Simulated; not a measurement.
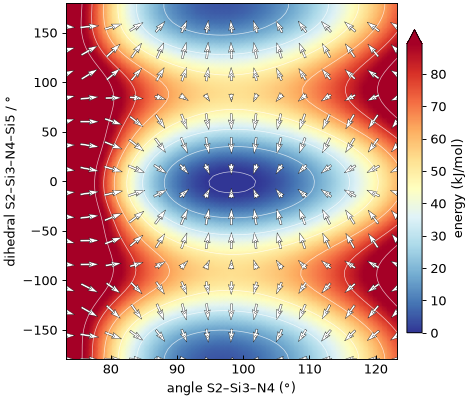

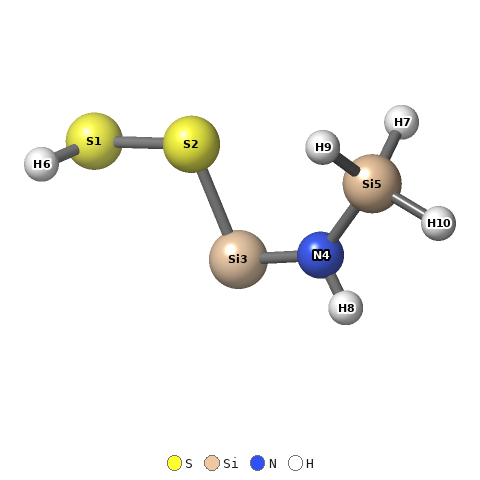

Energy landscape of H₅NS₂Si₂. The first coordinate is: angle S2–Si3–N4; the second: dihedral S2–Si3–N4–Si5. Nothing is relaxed (all other coordinates rigid). The scan uses a 15 × 15 grid. Energies: kJ/mol, counted from the lowest grid point. Level of theory: RHF/def2-SVP.

The picture shows a smooth colour map with a few white contour lines, dots at the grid points, arrows along the force (downhill), their lengths compressed, one colour for all values above the top of the scale. Between grid points the surface is interpolated. The second picture is the structure at the lowest point.

> What does the map say about the system?

The lowest grid point is at angle S2–Si3–N4 = 98.2°, dihedral S2–Si3–N4–Si5 = −12°. A higher local minimum lies near angle S2–Si3–N4 = 98.2°, dihedral S2–Si3–N4–Si5 = −180° (4.7 kJ/mol above the lowest at that grid point). The highest grid point, angle S2–Si3–N4 = 73.2°, dihedral S2–Si3–N4–Si5 = 36°, lies 170 kJ/mol above the lowest. On the interpolated surface the easiest way out of the lowest well to the well at about angle S2–Si3–N4 = 96°, dihedral S2–Si3–N4–Si5 = −180° passes a barrier of about 55 kJ/mol, counted from the interpolated bottom of the well. Round the minimum the two coordinates are nearly uncoupled.

The whole map (225 points run) took 9.1 min on 1 thread of Intel(R) Xeon(R) 6975P-C (Granite Rapids) (shared host).
